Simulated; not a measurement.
## Geometry relaxation of C₉H₁₂MoO₃ (part 2 of 2)

C₉H₁₂MoO₃ (fac-Mo(C2H4)3(CO)3), multiplicity 3; UKS PBE-D4/def2-SVP. The geometry: PBE-D4/def2-SVP start.

Trajectory as extended XYZ, continued
```
25
Properties=species:S:1:pos:R:3:forces:R:3 step=2 energy=-17495.07535
Mo   -0.2147   -0.2219   -0.2190   -0.4959  -0.5166  -0.5120
C     0.2080   -0.5413    2.1139    0.4416   0.0392  -0.2458
C    -1.1885   -0.5815    2.1391   -0.3379   0.3157  -0.0658
H     0.7947   -1.4541    2.3051    0.0462   0.0749   0.0132
H     0.7477    0.4199    2.2414   -0.1106  -0.1991   0.1668
H    -1.7849    0.3290    2.3117    0.0344  -0.0467   0.0522
H    -1.7255   -1.5376    2.2325    0.0097  -0.0134  -0.0382
C    -0.1391   -0.3715   -2.2318   -0.0604   0.2310  -0.1369
O    -0.1563   -0.5031   -3.3944    0.0764  -0.0337   0.2858
C     2.1076    0.2344   -0.5463   -0.2485   0.4454   0.0253
C     2.1588   -1.1620   -0.5600   -0.0631  -0.3335   0.3167
H     2.2890    0.8071   -1.4700    0.0137   0.0475   0.0754
H     2.2254    0.7946    0.4043    0.1706  -0.1115  -0.1961
H     2.3435   -1.7377    0.3613    0.0506   0.0336  -0.0441
H     2.2613   -1.7151   -1.5058   -0.0367   0.0092  -0.0133
C    -2.2282   -0.1806   -0.3726   -0.1383  -0.0662   0.2392
O    -3.3901   -0.2187   -0.5047    0.2807   0.0819  -0.0383
C    -0.5791    2.1023    0.1996    0.0307  -0.2375   0.4519
C    -0.5975    2.1284   -1.1971    0.3263  -0.0629  -0.3362
H    -1.5043    2.2772    0.7718    0.0751   0.0174   0.0471
H     0.3709    2.2461    0.7546   -0.1973   0.1650  -0.1113
H     0.3195    2.3161   -1.7788   -0.0486   0.0552   0.0336
H    -1.5462    2.2067   -1.7493   -0.0132  -0.0385   0.0088
C    -0.3302   -2.2361   -0.1436    0.2361  -0.1250  -0.0529
O    -0.4415   -3.4005   -0.1619   -0.0415   0.2686   0.0750
25
Properties=species:S:1:pos:R:3:forces:R:3 step=3 energy=-17495.14970
Mo   -0.2316   -0.2396   -0.2361   -0.0156  -0.0154  -0.0309
C     0.2149   -0.5569    2.0915    0.3106   0.0274  -0.0893
C    -1.1860   -0.5496    2.1239   -0.2928   0.1578  -0.0020
H     0.7691   -1.4967    2.2500    0.0195   0.0702   0.0134
H     0.7786    0.3725    2.3243   -0.1200  -0.2179  -0.0500
H    -1.7476    0.3660    2.3836    0.0631  -0.1036  -0.0746
H    -1.7528   -1.4946    2.1624    0.0318   0.0559   0.0196
C    -0.1471   -0.3646   -2.2460   -0.0082   0.1235  -0.1300
O    -0.1492   -0.4899   -3.4084    0.0518   0.0028   0.1617
C     2.0854    0.2412   -0.5631   -0.0923   0.3133   0.0197
C     2.1431   -1.1586   -0.5289   -0.0015  -0.2897   0.1619
H     2.2356    0.7800   -1.5131    0.0116   0.0217   0.0693
H     2.3077    0.8267    0.3553   -0.0465  -0.1254  -0.2139
H     2.4130   -1.6977    0.3970   -0.0742   0.0580  -0.1011
H     2.1926   -1.7425   -1.4628    0.0189   0.0328   0.0535
C    -2.2426   -0.1897   -0.3647   -0.1304  -0.0099   0.1291
O    -3.4045   -0.2127   -0.4910    0.1557   0.0541  -0.0012
C    -0.5944    2.0802    0.2071    0.0218  -0.0863   0.3182
C    -0.5647    2.1136   -1.1933    0.1668  -0.0006  -0.2950
H    -1.5457    2.2226    0.7457    0.0695   0.0136   0.0214
H     0.3213    2.3289    0.7861   -0.2145  -0.0528  -0.1235
H     0.3555    2.3900   -1.7394   -0.1068  -0.0774   0.0622
H    -1.5007    2.1371   -1.7756    0.0560   0.0214   0.0331
C    -0.3224   -2.2508   -0.1510    0.1276  -0.1233  -0.0020
O    -0.4275   -3.4150   -0.1537   -0.0019   0.1498   0.0504
25
Properties=species:S:1:pos:R:3:forces:R:3 step=4 energy=-17495.18125
Mo   -0.2360   -0.2444   -0.2407    0.0823   0.0889   0.0718
C     0.2259   -0.5848    2.0680    0.1511   0.0500  -0.0244
C    -1.1791   -0.5348    2.1094   -0.1922   0.1457  -0.0093
H     0.7551   -1.5373    2.2391   -0.0093   0.0746   0.0170
H     0.8145    0.3286    2.3035   -0.1164  -0.2068  -0.0746
H    -1.7124    0.4027    2.3548    0.0901  -0.1624  -0.0270
H    -1.7725   -1.4635    2.1670    0.0481   0.0832   0.0109
C    -0.1399   -0.3428   -2.2509   -0.0457   0.0598  -0.0993
O    -0.1282   -0.4570   -3.4135    0.0530   0.0192   0.0849
C     2.0621    0.2516   -0.5917   -0.0253   0.1523   0.0471
C     2.1283   -1.1514   -0.5150   -0.0108  -0.1865   0.1478
H     2.2244    0.7655   -1.5539    0.0166  -0.0071   0.0737
H     2.2877    0.8615    0.3102   -0.0721  -0.1219  -0.2027
H     2.3843   -1.6623    0.4318   -0.0273   0.0841  -0.1596
H     2.1966   -1.7610   -1.4324    0.0102   0.0488   0.0798
C    -2.2476   -0.1830   -0.3428   -0.0997  -0.0452   0.0649
O    -3.4100   -0.1923   -0.4584    0.0810   0.0534   0.0158
C    -0.6223    2.0565    0.2186    0.0476  -0.0224   0.1544
C    -0.5498    2.0995   -1.1854    0.1530  -0.0087  -0.1923
H    -1.5863    2.2106    0.7318    0.0742   0.0174  -0.0080
H     0.2767    2.3084    0.8223   -0.2040  -0.0785  -0.1205
H     0.3920    2.3628   -1.7028   -0.1668  -0.0316   0.0883
H    -1.4694    2.1421   -1.7941    0.0831   0.0131   0.0502
C    -0.3001   -2.2554   -0.1431    0.0631  -0.0987  -0.0406
O    -0.3941   -3.4197   -0.1318    0.0164   0.0792   0.0517
25
Properties=species:S:1:pos:R:3:forces:R:3 step=5 energy=-17495.20943
Mo   -0.2399   -0.2483   -0.2451    0.0757   0.0833   0.0690
C     0.2309   -0.6484    2.0252   -0.0813   0.0429   0.0945
C    -1.1776   -0.5038    2.0907   -0.0137   0.0929   0.0410
H     0.7042   -1.6273    2.2249   -0.0594   0.1385  -0.0113
H     0.8774    0.2298    2.2448   -0.1253  -0.1920  -0.0487
H    -1.6415    0.4670    2.3604    0.1224  -0.2622  -0.0573
H    -1.8264   -1.3963    2.1820    0.1307   0.1642  -0.0118
C    -0.1265   -0.2903   -2.2587   -0.1003  -0.0395  -0.0403
O    -0.0867   -0.3753   -3.4224    0.0554   0.0494   0.0362
C     2.0201    0.2551   -0.6553    0.0953  -0.0799   0.0466
C     2.1085   -1.1493   -0.4852    0.0372  -0.0068   0.0916
H     2.2113    0.7140   -1.6426   -0.0099  -0.0565   0.1353
H     2.2304    0.9209    0.2106   -0.0475  -0.1273  -0.1859
H     2.3877   -1.5908    0.4930   -0.0567   0.1138  -0.2566
H     2.2107   -1.8122   -1.3658   -0.0133   0.1291   0.1570
C    -2.2556   -0.1695   -0.2902   -0.0384  -0.0970  -0.0357
O    -3.4197   -0.1511   -0.3775    0.0340   0.0548   0.0479
C    -0.6857    2.0132    0.2230    0.0450   0.0949  -0.0830
C    -0.5183    2.0809   -1.1829    0.0932   0.0400  -0.0101
H    -1.6760    2.1949    0.6795    0.1396  -0.0085  -0.0583
H     0.1771    2.2495    0.8844   -0.1904  -0.0549  -0.1300
H     0.4552    2.3686   -1.6301   -0.2653  -0.0620   0.1186
H    -1.4011    2.1581   -1.8467    0.1637  -0.0098   0.1344
C    -0.2470   -2.2621   -0.1279   -0.0392  -0.0508  -0.0975
O    -0.3116   -3.4273   -0.0879    0.0486   0.0435   0.0542
25
Properties=species:S:1:pos:R:3:forces:R:3 step=6 energy=-17495.22161
Mo   -0.2389   -0.2469   -0.2442    0.0383   0.0411   0.0325
C     0.2251   -0.6615    2.0263    0.0468   0.0019   0.0676
C    -1.1773   -0.4999    2.0869   -0.1285   0.0714   0.0548
H     0.6852   -1.6446    2.2298   -0.0377   0.1023  -0.0179
H     0.8810    0.2061    2.2476   -0.0767  -0.1201  -0.0395
H    -1.6284    0.4727    2.3601    0.0777  -0.1796  -0.0431
H    -1.8347   -1.3837    2.1827    0.0974   0.1204  -0.0180
C    -0.1309   -0.2761   -2.2579   -0.0641  -0.0286   0.0007
O    -0.0852   -0.3477   -3.4222    0.0405   0.0364  -0.0003
C     2.0216    0.2490   -0.6678    0.0657   0.0465   0.0017
C     2.1046   -1.1491   -0.4804    0.0550  -0.1201   0.0703
H     2.2169    0.6942   -1.6593   -0.0163  -0.0358   0.0999
H     2.2329    0.9243    0.1871   -0.0381  -0.0780  -0.1160
H     2.3875   -1.5774    0.4996   -0.0441   0.0718  -0.1753
H     2.2116   -1.8207   -1.3519   -0.0183   0.0965   0.1149
C    -2.2547   -0.1730   -0.2758   -0.0001  -0.0617  -0.0257
O    -3.4194   -0.1485   -0.3495   -0.0011   0.0394   0.0357
C    -0.6986    2.0143    0.2165    0.0007   0.0672   0.0472
C    -0.5139    2.0769   -1.1830    0.0726   0.0539  -0.1259
H    -1.6931    2.2003    0.6593    0.1033  -0.0160  -0.0363
H     0.1533    2.2512    0.8873   -0.1192  -0.0425  -0.0801
H     0.4612    2.3683   -1.6172   -0.1814  -0.0470   0.0748
H    -1.3877    2.1586   -1.8555    0.1200  -0.0156   0.1007
C    -0.2334   -2.2608   -0.1321   -0.0283  -0.0082  -0.0619
O    -0.2848   -3.4262   -0.0861    0.0361   0.0045   0.0391
25
Properties=species:S:1:pos:R:3:forces:R:3 step=7 energy=-17495.23028
Mo   -0.2376   -0.2461   -0.2436   -0.0366  -0.0301  -0.0446
C     0.2145   -0.6772    2.0269    0.0600  -0.0430   0.0015
C    -1.1829   -0.4924    2.0837   -0.0796  -0.0004   0.0118
H     0.6585   -1.6653    2.2288   -0.0099   0.0299  -0.0003
H     0.8847    0.1755    2.2417   -0.0047  -0.0044   0.0069
H    -1.6177    0.4801    2.3620    0.0073  -0.0160  -0.0080
H    -1.8519   -1.3636    2.1730    0.0345   0.0273   0.0086
C    -0.1329   -0.2498   -2.2575   -0.0113  -0.0183  -0.0078
O    -0.0719   -0.2938   -3.4230    0.0146   0.0145   0.0221
C     2.0226    0.2392   -0.6842    0.0023   0.0536  -0.0405
C     2.1020   -1.1536   -0.4740    0.0129  -0.0745   0.0067
H     2.2178    0.6686   -1.6801   -0.0021  -0.0094   0.0286
H     2.2260    0.9282    0.1564    0.0063  -0.0042  -0.0034
H     2.3874   -1.5658    0.5062   -0.0052   0.0076  -0.0161
H     2.2051   -1.8362   -1.3330    0.0043   0.0333   0.0256
C    -2.2538   -0.1745   -0.2481   -0.0108  -0.0096  -0.0168
O    -3.4201   -0.1345   -0.2937    0.0245   0.0138   0.0142
C    -0.7142    2.0141    0.2064   -0.0428   0.0024   0.0586
C    -0.5070    2.0727   -1.1878    0.0043   0.0102  -0.0798
H    -1.7130    2.1991    0.6337    0.0300  -0.0009  -0.0090
H     0.1234    2.2435    0.8907   -0.0042   0.0065  -0.0044
H     0.4674    2.3685   -1.6062   -0.0157  -0.0064   0.0069
H    -1.3684    2.1494   -1.8709    0.0260   0.0071   0.0344
C    -0.2069   -2.2600   -0.1343   -0.0179  -0.0089  -0.0079
O    -0.2311   -3.4261   -0.0732    0.0138   0.0200   0.0127
25
Properties=species:S:1:pos:R:3:forces:R:3 step=8 energy=-17495.23113
Mo   -0.2448   -0.2522   -0.2513    0.0193   0.0046   0.0128
C     0.2141   -0.6826    2.0218    0.0016  -0.0065  -0.0086
C    -1.1834   -0.4946    2.0821   -0.0187  -0.0059   0.0219
H     0.6564   -1.6687    2.2320   -0.0010  -0.0067  -0.0108
H     0.8855    0.1693    2.2325    0.0118   0.0189   0.0010
H    -1.6147    0.4792    2.3559   -0.0062   0.0209   0.0037
H    -1.8504   -1.3639    2.1887   -0.0009  -0.0077  -0.0165
C    -0.1319   -0.2472   -2.2639   -0.0129  -0.0029  -0.0241
O    -0.0592   -0.2807   -3.4292    0.0098   0.0038   0.0261
C     2.0183    0.2382   -0.6877   -0.0094   0.0032  -0.0124
C     2.1006   -1.1541   -0.4716    0.0214  -0.0109  -0.0151
H     2.2195    0.6639   -1.6829   -0.0074  -0.0011  -0.0058
H     2.2187    0.9299    0.1502    0.0016   0.0115   0.0181
H     2.3849   -1.5610    0.5097   -0.0030  -0.0064   0.0218
H     2.2163   -1.8366   -1.3275   -0.0099  -0.0003  -0.0086
C    -2.2598   -0.1725   -0.2458   -0.0324  -0.0119  -0.0032
O    -3.4261   -0.1210   -0.2803    0.0293   0.0092   0.0049
C    -0.7180    2.0106    0.2049   -0.0096  -0.0083   0.0038
C    -0.5069    2.0719   -1.1892   -0.0109   0.0171  -0.0110
H    -1.7153    2.2030    0.6299   -0.0063  -0.0093  -0.0009
H     0.1183    2.2362    0.8908    0.0187   0.0025   0.0120
H     0.4687    2.3649   -1.6037    0.0226   0.0005  -0.0066
H    -1.3662    2.1634   -1.8709   -0.0086  -0.0131  -0.0006
C    -0.2054   -2.2650   -0.1335   -0.0029  -0.0305  -0.0089
O    -0.2192   -3.4306   -0.0610    0.0038   0.0291   0.0071
25
Properties=species:S:1:pos:R:3:forces:R:3 step=9 energy=-17495.23152
Mo   -0.2447   -0.2539   -0.2518    0.0142   0.0281   0.0008
C     0.2114   -0.6812    2.0210   -0.0039  -0.0052  -0.0045
C    -1.1864   -0.4921    2.0837    0.0067  -0.0218   0.0077
H     0.6528   -1.6692    2.2236   -0.0012  -0.0042   0.0073
H     0.8839    0.1689    2.2365    0.0052   0.0103  -0.0022
H    -1.6170    0.4810    2.3620   -0.0043   0.0141  -0.0036
H    -1.8543   -1.3616    2.1807   -0.0019  -0.0056   0.0011
C    -0.1292   -0.2463   -2.2641   -0.0137  -0.0046  -0.0097
O    -0.0507   -0.2764   -3.4289    0.0082   0.0013   0.0062
C     2.0172    0.2380   -0.6895   -0.0006  -0.0153   0.0028
C     2.1025   -1.1547   -0.4742    0.0042   0.0129  -0.0078
H     2.2142    0.6644   -1.6852    0.0013  -0.0008  -0.0066
H     2.2193    0.9297    0.1484   -0.0027   0.0056   0.0106
H     2.3858   -1.5623    0.5073    0.0026  -0.0026   0.0125
H     2.2145   -1.8366   -1.3309   -0.0041  -0.0047  -0.0076
C    -2.2596   -0.1708   -0.2432   -0.0122  -0.0098  -0.0007
O    -3.4256   -0.1134   -0.2740    0.0081   0.0062  -0.0002
C    -0.7171    2.0082    0.2052    0.0006  -0.0018  -0.0103
C    -0.5064    2.0714   -1.1893   -0.0147   0.0017   0.0087
H    -1.7153    2.1948    0.6303   -0.0055   0.0033  -0.0008
H     0.1184    2.2376    0.8912    0.0103  -0.0028   0.0059
H     0.4686    2.3660   -1.6045    0.0131   0.0015  -0.0036
H    -1.3665    2.1562   -1.8708   -0.0069  -0.0008  -0.0033
C    -0.2027   -2.2663   -0.1308   -0.0040  -0.0116  -0.0078
O    -0.2132   -3.4315   -0.0529    0.0012   0.0065   0.0051
```

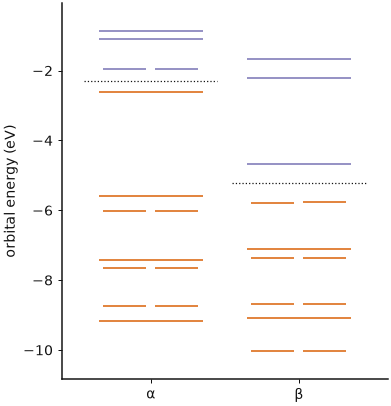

Orbital energies near the frontier for α and β spins; the dotted line parts filled from empty levels, and levels within 0.02 eV of each other stand side by side. α: highest filled −2.62 eV, lowest empty −1.96 eV, 0.66 eV apart; β: highest filled −5.77 eV, lowest empty −4.68 eV, 1.09 eV apart.

Cost: the PBE-D4/def2-SVP relaxation behind this (25 atoms in its input) took 5 min on 4 threads of Intel Xeon at 2.5 GHz. Launch command: `dft run in.yaml --threads 4 --pin off --events-out ev --progress --plain --max-ram 9574MiB`. The host was shared, and the program was a development build.
